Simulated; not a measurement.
# CH₃AlF₂OSi: nudged elastic band

- system: CH₃AlF₂OSi, SMILES F[C]1(F)[O][Al]1[SiH3]
- method: RKS PBE-D4/def2-SVP

It belongs to a series of runs on one base structure; here: band between the two ends. Figures and captions count atoms from 1; the log counts them from 0 in places.

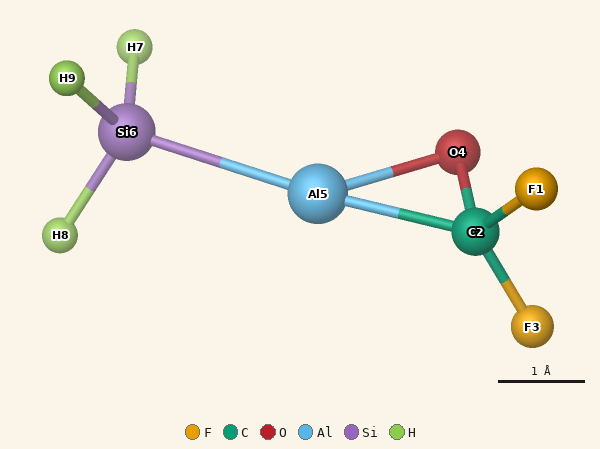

*The starting structure (ball-and-stick view, seen at a tilt; atoms are numbered from 1 in the order of the input). Sticks mark near contacts.*

Bond lengths as drawn: Al–C 1.94 Å, Al–O 1.80 Å, Al–Si 2.45 Å, C–F 1.36 Å, C–O 1.38 Å and H–Si 1.50 Å.

## Input file
```yaml
crystal:
  periodic: [false, false, false]
  atoms:
    - { symbol: F, position_ang: [2.846176, -1.519404, -0.296282] }
    - { symbol: C, position_ang: [1.635841, -1.268218, -0.86534] }
    - { symbol: F, position_ang: [1.524085, -2.107023, -1.931055] }
    - { symbol: O, position_ang: [1.465139, 0.059664, -1.204533] }
    - { symbol: Al, position_ang: [0.167104, -0.324587, -0.016875] }
    - { symbol: Si, position_ang: [-1.610965, 1.074068, 0.92254] }
    - { symbol: H, position_ang: [-1.563039, 2.461679, 0.34367] }
    - { symbol: H, position_ang: [-2.940003, 0.439049, 0.614981] }
    - { symbol: H, position_ang: [-1.435739, 1.138571, 2.415794] }
basis:
  gaussian: { orbitals: def2-SVP }
hamiltonian:
  xc: pbe
  dispersion: d4
neb:
  order_check: false
  images: 7
  f_tol: 0.03
  max_iterations: 60
  initial_path: idpp
  final_atoms:
    - { symbol: F, position_ang: [2.81396454, -0.62990256, -1.47640297] }
    - { symbol: C, position_ang: [1.73653835, -1.15286972, -0.83022966] }
    - { symbol: F, position_ang: [2.02387312, -2.46070043, -0.58781965] }
    - { symbol: O, position_ang: [0.55547585, -0.98044372, -1.52519088] }
    - { symbol: Al, position_ang: [0.34163123, -0.1259815, 0.04557985] }
    - { symbol: Si, position_ang: [-1.56098329, 1.130387, 0.94095893] }
    - { symbol: H, position_ang: [-1.12372045, 2.5459765, 1.20434754] }
    - { symbol: H, position_ang: [-2.71096536, 1.12489904, -0.02867141] }
    - { symbol: H, position_ang: [-1.987215, 0.50243439, 2.24032823] }
```

Run on 2 threads of Intel Xeon (Sapphire Rapids), 16 GiB of memory available, shared host.

Run as:
```bash
dft run input.yaml --threads 2 --pin off --max-ram 3072MiB --backend cpu --events-out ev --progress --plain --runs-dir out
```

## Log
```
Engine: dft, x86_64-unknown-linux-gnu
Functional definition: PBE
  parameter kappa = 0.804
  parameter beta = 0.06672455060314922
  exchange = pbe_x(kappa = kappa, mu = beta*pi^2/3)
  correlation = pbe_c(beta = beta)
1160 factors; their error is unknown
mean field evaluation 1: about -23005.7284 eV, gradient 6.0e1 eV
mean field evaluation 2: about -22874.3486 eV, gradient 2.0e2 eV
mean field evaluation 4: about -23011.9272 eV, gradient 2.7e1 eV
mean field evaluation 8: about -23013.3423 eV, gradient 5.8e-1 eV
mean field evaluation 16: about -23013.2589 eV, gradient 1.0e-4 eV
mean field -23013.25894955 eV, -845.7216674488 hartree, gradient 5.0e-5 eV, S^2 0.000000; 0 other end points of the search recorded, 0 dependent functions left out
the calculation of the forces begins
reference -23013.25898801 eV, -845.7216688621 hartree; 31, 31 occupied and 76, 76 virtual orbitals, 1160 factors
1160 factors; their error is unknown
mean field evaluation 32: about -23013.2589 eV, gradient 2.6e-3 eV
mean field -23013.25894851 eV, -845.7216674106 hartree, gradient 4.4e-5 eV, S^2 0.000000; 0 other end points of the search recorded, 0 dependent functions left out
[... from here on the field's lines of each further geometry are left out, up to the last ...]
NEB iter   1: max|band force component| = 1.760e0 eV/Å  barrier→ = 0.1836 eV  barrier← = 0.1836 eV  Δτ_max = 0.0922 Å  (259 SCF iters)
NEB iter   2: max|band force component| = 3.517e-1 eV/Å  barrier→ = 0.0184 eV  barrier← = 0.0184 eV  CI = image 4  Δτ_max = 0.0433 Å  (235 SCF iters)
NEB iter   3: max|band force component| = 2.039e-1 eV/Å  barrier→ = 0.0027 eV  barrier← = 0.0027 eV  CI = image 4  Δτ_max = 0.0092 Å  (219 SCF iters)
NEB iter   4: max|band force component| = 8.997e-2 eV/Å  barrier→ = 0.0005 eV  barrier← = 0.0005 eV  CI = image 5  Δτ_max = 0.0075 Å  (224 SCF iters)
NEB iter   5: max|band force component| = 5.246e-2 eV/Å  barrier→ = 0.0000 eV  barrier← = 0.0000 eV  CI = image 3  Δτ_max = 0.0179 Å  (212 SCF iters)
the calculation of the forces begins
reference -23013.25912748 eV, -845.7216739875 hartree; 31, 31 occupied and 76, 76 virtual orbitals, 1160 factors
1160 factors; their error is unknown
mean field evaluation 544: about -23013.2591 eV, gradient 9.7e-3 eV
mean field -23013.25906680 eV, -845.7216717576 hartree, gradient 2.2e-5 eV, S^2 0.000000; 1 other end points of the search recorded, 0 dependent functions left out
the calculation of the forces begins
reference -23013.25910500 eV, -845.7216731615 hartree; 31, 31 occupied and 76, 76 virtual orbitals, 1160 factors
NEB iter   6: max|band force component| = 2.046e-2 eV/Å  barrier→ = -0.0001 eV  barrier← = -0.0001 eV  CI = image 1  Δτ_max = 0.0000 Å  (429 SCF iters)
```

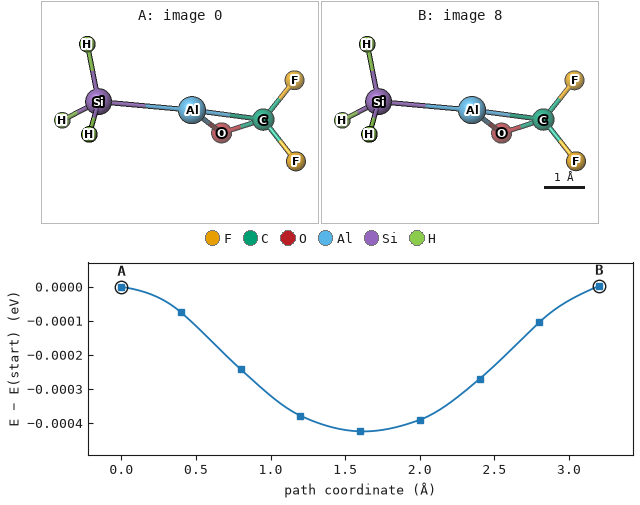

*Images of the last band (counted from 0; ball-and-stick, seen at a tilt) above the energy along the path; the line is a cubic interpolation that uses the forces.*

No image lies above both ends; the end is 0.000 eV above the start. The path is 3.20 Å long. The band converged in 6 iterations.

```
Total energy: -23013.43592064 eV, -845.7281710164 hartree
Atom 0 at     2.895736    -1.407856    -0.381912 Å, force     0.002691    -0.000650    -0.000730 eV/Å
Atom 1 at     1.627705    -1.282860    -0.859857 Å, force    -0.000260    -0.007654     0.007578 eV/Å
Atom 2 at     1.470614    -2.248860    -1.805059 Å, force    -0.000705    -0.001513    -0.002717 eV/Å
Atom 3 at     1.353293    -0.015120    -1.333784 Å, force    -0.004358     0.012071    -0.003437 eV/Å
Atom 4 at     0.189919    -0.310493     0.009164 Å, force     0.003270    -0.002917    -0.000652 eV/Å
Atom 5 at    -1.583376     1.099265     0.940610 Å, force    -0.001727    -0.000362     0.003591 eV/Å
Atom 6 at    -1.444751     2.520330     0.466827 Å, force     0.001195    -0.000896    -0.001233 eV/Å
Atom 7 at    -2.913390     0.545330     0.504407 Å, force     0.001202     0.000438    -0.001059 eV/Å
Atom 8 at    -1.507152     1.054064     2.442505 Å, force    -0.001308     0.001483    -0.001343 eV/Å
Dipole moment:    -0.646627     0.274240     0.488099 e Å
this run last wrote the band of iteration 6 to [file]
```

## The last band as extended XYZ (Å, eV, eV/Å)
```
9
Properties=species:S:1:pos:R:3:forces:R:3 image=0 energy=-23013.43581
F     2.8462   -1.5194   -0.2963   -0.0019  -0.0020  -0.0036
C     1.6358   -1.2682   -0.8653    0.0012  -0.0032   0.0004
F     1.5241   -2.1070   -1.9311    0.0034   0.0004   0.0026
O     1.4651    0.0597   -1.2045    0.0027   0.0036  -0.0037
Al    0.1671   -0.3246   -0.0169   -0.0038   0.0014   0.0032
Si   -1.6110    1.0741    0.9225    0.0046  -0.0034  -0.0016
H    -1.5630    2.4617    0.3437   -0.0011   0.0005   0.0006
H    -2.9400    0.4390    0.6150   -0.0025   0.0015   0.0016
H    -1.4357    1.1386    2.4158   -0.0026   0.0012   0.0004
9
Properties=species:S:1:pos:R:3:forces:R:3 image=1 energy=-23013.43588
F     2.8957   -1.4079   -0.3819    0.0027  -0.0006  -0.0007
C     1.6277   -1.2829   -0.8599   -0.0003  -0.0077   0.0076
F     1.4706   -2.2489   -1.8051   -0.0007  -0.0015  -0.0027
O     1.3533   -0.0151   -1.3338   -0.0044   0.0121  -0.0034
Al    0.1899   -0.3105    0.0092    0.0033  -0.0029  -0.0007
Si   -1.5834    1.0993    0.9406   -0.0017  -0.0004   0.0036
H    -1.4448    2.5203    0.4668    0.0012  -0.0009  -0.0012
H    -2.9134    0.5453    0.5044    0.0012   0.0004  -0.0011
H    -1.5072    1.0541    2.4425   -0.0013   0.0015  -0.0013
9
Properties=species:S:1:pos:R:3:forces:R:3 image=2 energy=-23013.43605
F     2.9329   -1.2956   -0.4876    0.0018  -0.0011  -0.0032
C     1.6223   -1.2925   -0.8545    0.0056  -0.0130   0.0090
F     1.4418   -2.3711   -1.6641    0.0003  -0.0003  -0.0028
O     1.2302   -0.1058   -1.4417   -0.0078   0.0145  -0.0042
Al    0.2111   -0.2976    0.0313    0.0012  -0.0009   0.0012
Si   -1.5589    1.1206    0.9558   -0.0020  -0.0014   0.0064
H    -1.3290    2.5624    0.5924    0.0016  -0.0014  -0.0026
H    -2.8798    0.6607    0.3988    0.0017   0.0005  -0.0023
H    -1.5820    0.9726    2.4524   -0.0025   0.0031  -0.0015
9
Properties=species:S:1:pos:R:3:forces:R:3 image=3 energy=-23013.43618
F     2.9557   -1.1850   -0.6122    0.0015  -0.0014  -0.0035
C     1.6204   -1.2968   -0.8509    0.0113  -0.0173   0.0090
F     1.4403   -2.4711   -1.5144    0.0011  -0.0001  -0.0027
O     1.1011   -0.2105   -1.5264   -0.0120   0.0169  -0.0045
Al    0.2304   -0.2860    0.0492   -0.0010   0.0014   0.0018
Si   -1.5386    1.1375    0.9680   -0.0021  -0.0014   0.0079
H    -1.2186    2.5870    0.7211    0.0018  -0.0016  -0.0033
H    -2.8417    0.7849    0.3015    0.0023  -0.0001  -0.0029
H    -1.6603    0.8938    2.4469   -0.0028   0.0035  -0.0017
9
Properties=species:S:1:pos:R:3:forces:R:3 image=4 energy=-23013.43623
F     2.9602   -1.0828   -0.7526    0.0045  -0.0006  -0.0029
C     1.6199   -1.2977   -0.8502    0.0122  -0.0180   0.0134
F     1.4622   -2.5494   -1.3604    0.0017  -0.0031  -0.0039
O     0.9712   -0.3288   -1.5889   -0.0167   0.0204  -0.0080
Al    0.2473   -0.2726    0.0603   -0.0004  -0.0001   0.0016
Si   -1.5210    1.1528    0.9774   -0.0025  -0.0007   0.0082
H    -1.1156    2.5972    0.8553    0.0013  -0.0013  -0.0034
H    -2.7977    0.9183    0.2152    0.0026  -0.0002  -0.0029
H    -1.7380    0.8168    2.4268   -0.0027   0.0035  -0.0021
9
Properties=species:S:1:pos:R:3:forces:R:3 image=5 energy=-23013.43620
F     2.9454   -0.9964   -0.9044    0.0014  -0.0002  -0.0028
C     1.6193   -1.2974   -0.8518    0.0135  -0.0156   0.0095
F     1.5028   -2.6071   -1.2031    0.0025  -0.0003  -0.0029
O     0.8451   -0.4600   -1.6298   -0.0149   0.0147  -0.0056
Al    0.2627   -0.2549    0.0629   -0.0015   0.0002   0.0019
Si   -1.5043    1.1702    0.9829   -0.0020  -0.0008   0.0078
H    -1.0236    2.5969    0.9942    0.0011  -0.0009  -0.0033
H    -2.7466    1.0603    0.1408    0.0025  -0.0004  -0.0029
H    -1.8122    0.7424    2.3912   -0.0026   0.0033  -0.0018
9
Properties=species:S:1:pos:R:3:forces:R:3 image=6 energy=-23013.43608
F     2.9103   -0.9310   -1.0694    0.0014   0.0007  -0.0024
C     1.6169   -1.2970   -0.8577    0.0091  -0.0100   0.0104
F     1.5566   -2.6432   -1.0487    0.0022  -0.0006  -0.0029
O     0.7232   -0.6005   -1.6468   -0.0125   0.0104  -0.0060
Al    0.2788   -0.2324    0.0597    0.0005  -0.0016   0.0008
Si   -1.4856    1.1910    0.9871   -0.0011  -0.0005   0.0069
H    -0.9440    2.5878    1.1375    0.0005  -0.0007  -0.0028
H    -2.6854    1.2069    0.0794    0.0023  -0.0007  -0.0024
H    -1.8822    0.6721    2.3419   -0.0025   0.0031  -0.0015
9
Properties=species:S:1:pos:R:3:forces:R:3 image=7 energy=-23013.43591
F     2.8528   -0.8918   -1.2456    0.0026   0.0015  -0.0015
C     1.6105   -1.2987   -0.8683    0.0042  -0.0035   0.0097
F     1.6185   -2.6591   -0.9039    0.0010  -0.0024  -0.0014
O     0.6054   -0.7456   -1.6370   -0.0105   0.0068  -0.0059
Al    0.2973   -0.2064    0.0538    0.0033  -0.0031  -0.0008
Si   -1.4619    1.2165    0.9919   -0.0011   0.0003   0.0040
H    -0.8750    2.5718    1.2832    0.0001  -0.0007  -0.0016
H    -2.6094    1.3562    0.0291    0.0014  -0.0008  -0.0012
H    -1.9496    0.6108    2.2798   -0.0010   0.0018  -0.0013
9
Properties=species:S:1:pos:R:3:forces:R:3 image=8 energy=-23013.43580
F     2.6727   -0.9395   -1.5716   -0.0018  -0.0043   0.0016
C     1.5647   -1.3389   -0.8898    0.0035   0.0002   0.0001
F     1.7082   -2.6723   -0.6588    0.0025   0.0017  -0.0025
O     0.3885   -1.0288   -1.5440   -0.0010  -0.0019  -0.0040
Al    0.3270   -0.1634    0.0341   -0.0029   0.0031   0.0032
Si   -1.3878    1.2981    0.9951    0.0038  -0.0032  -0.0011
H    -0.7825    2.6529    1.2452   -0.0015   0.0017   0.0019
H    -2.5628    1.4293    0.0651   -0.0013   0.0004  -0.0004
H    -1.8393    0.7165    2.3075   -0.0013   0.0022   0.0012
```

## Summary

```csv
quantity,value
outcome,converged
"highest image above the start",0.000 eV
"highest image above the end",0.000 eV
wall time,1.7 min (CPU time 3.3 min)
peak memory,0.18 GiB
```

## Remarks

Whether the highest image is a saddle point, and of what order, was not checked.
